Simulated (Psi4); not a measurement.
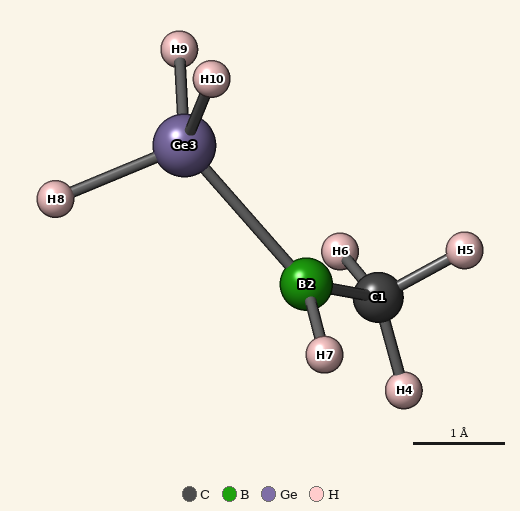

Figure 1. The structure as given in the input (ball-and-stick view, seen at a tilt; atoms are numbered from 1 in the order of the input). Sticks mark near contacts. Bond lengths as drawn: B–C 1.55 Å, B–Ge 2.07 Å, B–H 1.20 Å, C–H 1.09 to 1.11 Å and Ge–H 1.54 Å.

# Property calculation, with input and output: CH7BGe

System: CH7BGe, SMILES C[BH][GeH3].
Method: M06-L/def2-TZVPD, RKS (Psi4 1.11).

The geometry comes from this level: PBE0-D4/def2-TZVP.

**Input (input.inp)**
```
memory 1.6 GB

molecule m {
  0 1
  C     -1.211300     0.848000    -0.579700
  B     -0.013900    -0.123000    -0.719700
  Ge     1.111300    -0.784600     0.881600
  H     -1.972600     0.748500    -1.357000
  H     -0.747300     1.837300    -0.749600
  H     -1.677100     0.898700     0.405800
  H      0.326000    -0.481700    -1.813000
  H      0.918400    -2.307400     1.048300
  H      0.729200    -0.128900     2.224000
  H      2.620500    -0.558300     0.662100
  symmetry c1
}

set {
  puream true
  scf_type df
  dft_radial_points 15
  dft_spherical_points 26
}

E, wfn = energy("m06-l/def2-TZVPD", return_wfn=True)
oeprop(wfn, "DIPOLE", "QUADRUPOLE", "MULLIKEN_CHARGES", "LOWDIN_CHARGES")
```

Hardware: 1 thread of Intel Xeon (Granite Rapids), 12 GiB of memory available, shared host.

Run as:
```bash
psi4 input.inp input.out -n 1
```

**The program's output**
```
Psi4 1.11 release

   => Loading Basis Set <=

    Name: DEF2-TZVPD
    Role: ORBITAL
    Keyword: BASIS

         ---------------------------------------------------------
                                   SCF
                              RKS Reference
                        1 Threads,   1525 MiB Core
         ---------------------------------------------------------

  ==> Geometry <==

    Molecular point group: c1
    Full point group: C1

    Geometry (in Angstrom), charge = 0, multiplicity = 1:

       Center              X                  Y                   Z               Mass
    ------------   -----------------  -----------------  -----------------  -----------------
         C           -1.861955861138     1.320840451109    -1.067394171861    12.000000000000
         B           -0.664555861138     0.349840451109    -1.207394171861    11.009305360000
         GE           0.460644138862    -0.311759548891     0.393905828139    73.921177761000
         H           -2.623255861138     1.221340451109    -1.844694171861     1.007825032230
         H           -1.397955861138     2.310140451109    -1.237294171861     1.007825032230
         H           -2.327755861138     1.371540451109    -0.081894171861     1.007825032230
         H           -0.324655861138    -0.008859548891    -2.300694171861     1.007825032230
         H            0.267744138862    -1.834559548891     0.560605828139     1.007825032230
         H            0.078544138862     0.343940451109     1.736305828139     1.007825032230
         H            1.969844138862    -0.085459548891     0.174405828139     1.007825032230

  Running in c1 symmetry.

  Rotational constants: A =      0.91027  B =      0.10321  C =      0.09762 [cm^-1]
  Rotational constants: A =  27289.26007  B =   3094.24066  C =   2926.62565 [MHz]
  Nuclear repulsion =  160.491315919786956

  Charge       = 0
  Multiplicity = 1
  Electrons    = 50
  Nalpha       = 25
  Nbeta        = 25

  ==> Algorithm <==

  SCF Algorithm Type is DF.
  DIIS enabled.
  MOM disabled.
  Fractional occupation disabled.
  Guess Type is SAD.
  Energy threshold   = 1.00e-06
  Density threshold  = 1.00e-06
  Integral threshold = 1.00e-12

  ==> Primary Basis <==

  Basis Set: DEF2-TZVPD
    Blend: DEF2-TZVPD
    Number of shells: 79
    Number of basis functions: 191
    Number of Cartesian functions: 211
    Spherical Harmonics?: true
    Max angular momentum: 3

  ==> DFT Potential <==

   => LibXC <=

    Version 7.1.2

   => Composite Functional: M06-L <=

    M06-L Meta-GGA XC Functional

    Deriv               =              1
    GGA                 =           TRUE
    Meta                =           TRUE

    Exchange Hybrid     =          FALSE
    MP2 Hybrid          =          FALSE

   => Exchange Functionals <=

    1.0000   XC_MGGA_X_M06_L

   => Correlation Functionals <=

    1.0000   XC_MGGA_C_M06_L

   => LibXC Density Thresholds  <==

    XC_MGGA_C_M06_L:  1.00E-12
    XC_MGGA_X_M06_L:  1.00E-15

   => Molecular Quadrature <=

    Radial Scheme          =       TREUTLER
    Pruning Scheme         =           NONE
    Nuclear Scheme         =       TREUTLER

    Blocking Scheme        =         OCTREE
    BS radius alpha        =              1
    Pruning alpha          =              1
    Radial Points          =             15
    Spherical Points       =             26
    Total Points           =           3842
    Total Blocks           =             50
    Max Points             =            184
    Max Functions          =            189
    Weights Tolerance      =       1.00E-15

   => Loading Basis Set <=

    Name: (DEF2-TZVPD AUX)
    Role: JKFIT
    Keyword: DF_BASIS_SCF

  ==> Integral Setup <==

  DFHelper Memory: AOs need 0.156 GiB; user supplied 1.070 GiB.
  SCF_SUBTYPE=INCORE selected. In-core MEM_DF algorithm will be used.
  Using in-core AOs.

  ==> MemDFJK: Density-Fitted J/K Matrices <==

    J tasked:                   Yes
    K tasked:                    No
    wK tasked:                   No
    Memory [MiB]:              1096
    Algorithm:                 Core
    Schwarz Cutoff:           1E-12
    Mask sparsity (%):       1.6337
    Fitting Condition:        1E-10

   => Auxiliary Basis Set <=

  Basis Set: (DEF2-TZVPD AUX)
    Blend: DEF2-UNIVERSAL-JKFIT
    Number of shells: 152
    Number of basis functions: 542
    Number of Cartesian functions: 689
    Spherical Harmonics?: true
    Max angular momentum: 5

  Cached 100.0% of DFT collocation blocks in 0.047 [GiB].

  Minimum eigenvalue in the overlap matrix is 3.2446193545E-05.
  Reciprocal condition number of the overlap matrix is 2.9353620958E-06.
    Using symmetric orthogonalization.

  ==> Pre-Iterations <==

  SCF Guess: Superposition of Atomic Densities via on-the-fly atomic UHF (no occupation information).

   -------------------------
    Irrep   Nso     Nmo
   -------------------------
     A        191     191
   -------------------------
    Total     191     191
   -------------------------

  ==> Iterations <==

                           Total Energy        Delta E     RMS |[F,P]|

   @DF-RKS iter SAD: -2141.33197837733087   -2.14133e+03   0.00000e+00
   @DF-RKS iter   1: -2142.77412886353613   -1.44215e+00   1.75214e-02 ADIIS/DIIS
   @DF-RKS iter   2: -2079.57633150622587    6.31978e+01   6.29685e-02 ADIIS/DIIS
   @DF-RKS iter   3: -2144.19687895231164   -6.46205e+01   9.89154e-03 ADIIS/DIIS
   @DF-RKS iter   4: -2144.81850191516151   -6.21623e-01   2.09869e-03 ADIIS/DIIS
   @DF-RKS iter   5: -2144.89987070113602   -8.13688e-02   7.43251e-04 ADIIS/DIIS
   @DF-RKS iter   6: -2144.90953618422009   -9.66548e-03   2.32202e-04 ADIIS/DIIS
   @DF-RKS iter   7: -2144.91059853734259   -1.06235e-03   8.93875e-05 DIIS
   @DF-RKS iter   8: -2144.91070808183440   -1.09544e-04   3.60692e-05 DIIS
   @DF-RKS iter   9: -2144.91072877207853   -2.06902e-05   1.05006e-05 DIIS
   @DF-RKS iter  10: -2144.91073042279777   -1.65072e-06   4.10085e-06 DIIS
   @DF-RKS iter  11: -2144.91073081532886   -3.92531e-07   1.41430e-06 DIIS
   @DF-RKS iter  12: -2144.91073086267079   -4.73419e-08   2.72368e-07 DIIS
  Energy and wave function converged.

  ==> Post-Iterations <==

   Electrons on quadrature grid:
      Ntotal   =   49.9118459566 ; deviation = -8.815e-02

    Orbital Energies [Eh]
    ---------------------

    Doubly Occupied:

       1A   -399.519518     2A    -49.265593     3A    -43.896780
       4A    -43.896742     5A    -43.896264     6A    -10.075091
       7A     -6.689175     8A     -6.162176     9A     -4.338427
      10A     -4.338196    11A     -4.334961    12A     -1.102639
      13A     -1.102269    14A     -1.100982    15A     -1.099277
      16A     -1.097244    17A     -0.677745    18A     -0.518905
      19A     -0.429362    20A     -0.384156    21A     -0.375559
      22A     -0.322873    23A     -0.309184    24A     -0.296498
      25A     -0.260271

    Virtual:

      26A     -0.068115    27A      0.000694    28A      0.026360
      29A      0.036339    30A      0.043079    31A      0.048803
      32A      0.052874    33A      0.065464    34A      0.078743
      35A      0.090602    36A      0.096878    37A      0.101492
      38A      0.108122    39A      0.116850    40A      0.138768
      41A      0.144976    42A      0.149420    43A      0.157947
      44A      0.162707    45A      0.174524    46A      0.181244
      47A      0.187019    48A      0.196329    49A      0.201276
      50A      0.212461    51A      0.219407    52A      0.224142
      53A      0.233443    54A      0.247448    55A      0.252236
      56A      0.259461    57A      0.266042    58A      0.268456
      59A      0.281731    60A      0.293726    61A      0.298195
      62A      0.306759    63A      0.309860    64A      0.326559
      65A      0.341395    66A      0.346628    67A      0.351888
      68A      0.356620    69A      0.362871    70A      0.368248
      71A      0.381998    72A      0.395766    73A      0.407025
      74A      0.417902    75A      0.426252    76A      0.434582
      77A      0.441006    78A      0.465050    79A      0.475516
      80A      0.482776    81A      0.486712    82A      0.507803
      83A      0.513637    84A      0.537924    85A      0.545105
      86A      0.551942    87A      0.580032    88A      0.587067
      89A      0.595072    90A      0.614922    91A      0.630750
      92A      0.657358    93A      0.669729    94A      0.681511
      95A      0.695149    96A      0.722850    97A      0.737992
      98A      0.761034    99A      0.770783   100A      0.786534
     101A      0.812937   102A      0.873197   103A      0.927297
     104A      0.982954   105A      1.009490   106A      1.042744
     107A      1.075874   108A      1.110134   109A      1.120008
     110A      1.129376   111A      1.156138   112A      1.167525
     113A      1.195457   114A      1.202296   115A      1.226045
     116A      1.250123   117A      1.267115   118A      1.275766
     119A      1.295345   120A      1.320139   121A      1.409215
     122A      1.435989   123A      1.483588   124A      1.528772
     125A      1.612773   126A      1.668455   127A      1.777227
     128A      1.781901   129A      1.807284   130A      1.839810
     131A      1.890227   132A      1.918473   133A      1.924824
     134A      1.945243   135A      1.962182   136A      1.993713
     137A      2.012072   138A      2.037510   139A      2.070589
     140A      2.111191   141A      2.125738   142A      2.141893
     143A      2.175155   144A      2.196175   145A      2.244541
     146A      2.295620   147A      2.343443   148A      2.360602
     149A      2.412104   150A      2.464912   151A      2.509048
     152A      2.531863   153A      2.552480   154A      2.563604
     155A      2.595850   156A      2.657071   157A      2.677041
     158A      2.685804   159A      2.715274   160A      2.786803
     161A      2.840539   162A      2.867796   163A      2.915674
     164A      2.927252   165A      2.981222   166A      3.002910
     167A      3.029908   168A      3.099981   169A      3.109693
     170A      3.166570   171A      3.192816   172A      3.209713
     173A      3.317098   174A      3.364575   175A      3.422661
     176A      3.492632   177A      3.717515   178A      3.801351
     179A      3.822809   180A      3.852846   181A      3.920549
     182A      3.994564   183A      4.413900   184A      4.446414
     185A      4.487793   186A      4.537480   187A      4.564556
     188A      4.858959   189A      5.909702   190A     14.732423
     191A     22.671098

    Final Occupation by Irrep:
              A
    DOCC [    25 ]
    NA   [    25 ]
    NB   [    25 ]

  @DF-RKS Final Energy: -2144.91073086267079

   => Energetics <=

    Nuclear Repulsion Energy =            160.4913159197869561
    One-Electron Energy =               -3303.9259152951244687
    Two-Electron Energy =                1090.5115580854937889
    DFT Exchange-Correlation Energy =     -91.9876895728265680
    Empirical Dispersion Energy =           0.0000000000000000
    VV10 Nonlocal Energy =                  0.0000000000000000
    Total Energy =                      -2144.9107308626707891

Computation Completed

Properties will be evaluated at   0.000000,   0.000000,   0.000000 [a0]

Properties computed using the SCF density matrix

 Multipole Moments:

 ------------------------------------------------------------------------------------
     Multipole            Electronic (a.u.)      Nuclear  (a.u.)        Total (a.u.)
 ------------------------------------------------------------------------------------

 L = 1.  Multiply by 2.5417464519 to convert [e a0] to [Debye]
 Dipole X            :          7.4771253           -7.7694069           -0.2922816
 Dipole Y            :         -5.4325035            5.6994566            0.2669531
 Dipole Z            :          5.1319347           -5.3471853           -0.2152506
 Magnitude           :                                                    0.4505833

 ------------------------------------------------------------------------------------

	total time  =          2 seconds =       0.03 minutes

Properties will be evaluated at   0.000000,   0.000000,   0.000000 [a0]
OEProp: No title given, name of density matrix used for the following properties is 'SCF density'

 Multipole Moments:

 ------------------------------------------------------------------------------------
     Multipole            Electronic (a.u.)      Nuclear  (a.u.)        Total (a.u.)
 ------------------------------------------------------------------------------------

 L = 1.  Multiply by 2.5417464519 to convert [e a0] to [Debye]
 Dipole X            :          7.4771253           -7.7694069           -0.2922816
 Dipole Y            :         -5.4325035            5.6994566            0.2669531
 Dipole Z            :          5.1319347           -5.3471853           -0.2152506
 Magnitude           :                                                    0.4505833

 L = 2.  Multiply by 1.3450342976 to convert [e a0^2] to [Debye ang]
 Quadrupole XX       :       -196.4096663          171.8302465          -24.5794198
 Quadrupole XY       :        109.9017468         -109.8804755            0.0212713
 Quadrupole XZ       :       -106.4804727          106.7010649            0.2205922
 Quadrupole YY       :       -118.3080678           94.2428914          -24.0651765
 Quadrupole YZ       :         71.3512606          -71.9579937           -0.6067331
 Quadrupole ZZ       :       -142.8770215          116.7142224          -26.1627991
 Traceless XX        :        -43.8780811           44.2344598            0.3563787
 Traceless YY        :         34.2235174          -33.3528954            0.8706220
 Traceless ZZ        :          9.6545637          -10.8815644           -1.2270007

 ------------------------------------------------------------------------------------
  Mulliken Charges: (a.u.)
   Center  Symbol    Alpha    Beta     Spin     Total
       1     C     3.91244  3.91244  0.00000 -1.82487
       2     B     2.09845  2.09845  0.00000  0.80311
       3    GE    15.91484 15.91484  0.00000  0.17033
       4     H     0.28004  0.28004  0.00000  0.43993
       5     H     0.29014  0.29014  0.00000  0.41973
       6     H     0.25025  0.25025  0.00000  0.49949
       7     H     0.56189  0.56189  0.00000 -0.12378
       8     H     0.53139  0.53139  0.00000 -0.06278
       9     H     0.58904  0.58904  0.00000 -0.17808
      10     H     0.57153  0.57153  0.00000 -0.14307

   Total alpha = 25.00000, Total beta = 25.00000, Total charge = -0.00000

  Lowdin Charges: (a.u.)
   Center  Symbol    Alpha    Beta     Spin     Total
       1     C     3.08091  3.08091  0.00000 -0.16182
       2     B     2.68490  2.68490  0.00000 -0.36980
       3    GE    15.60446 15.60446  0.00000  0.79108
       4     H     0.47912  0.47912  0.00000  0.04175
       5     H     0.46489  0.46489  0.00000  0.07022
       6     H     0.47940  0.47940  0.00000  0.04120
       7     H     0.49945  0.49945  0.00000  0.00111
       8     H     0.57228  0.57228  0.00000 -0.14457
       9     H     0.56429  0.56429  0.00000 -0.12858
      10     H     0.57030  0.57030  0.00000 -0.14060

  Total alpha = 25.00000, Total beta = 25.00000, Total charge = -0.00000

    Psi4 run time: 0:00:02.78
```

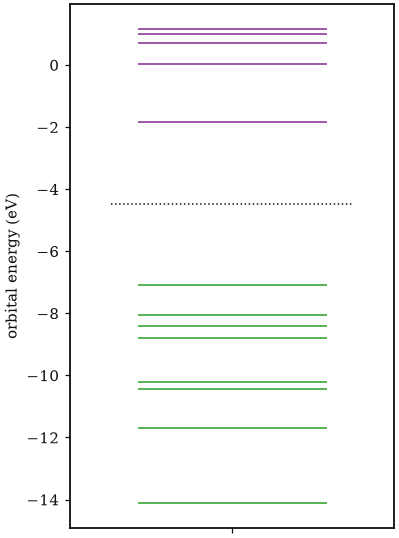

Figure 2. Orbital energies near the frontier; the dotted line parts filled from empty levels, and levels within 0.02 eV of each other stand side by side. Highest filled −7.08 eV, lowest empty −1.85 eV, 5.23 eV apart.

**Key numbers**

- outcome: converged
- total energy: −2144.910731 hartree
- basis functions: 191
- HOMO: −7.08 eV
- LUMO: −1.85 eV
- dipole moment: 1.15 D
- wall time: 3.9 s
- peak memory: 0.41 GiB

These settings are looser than, or depart from, a standard set-up, so the numbers are not reference values for this system.
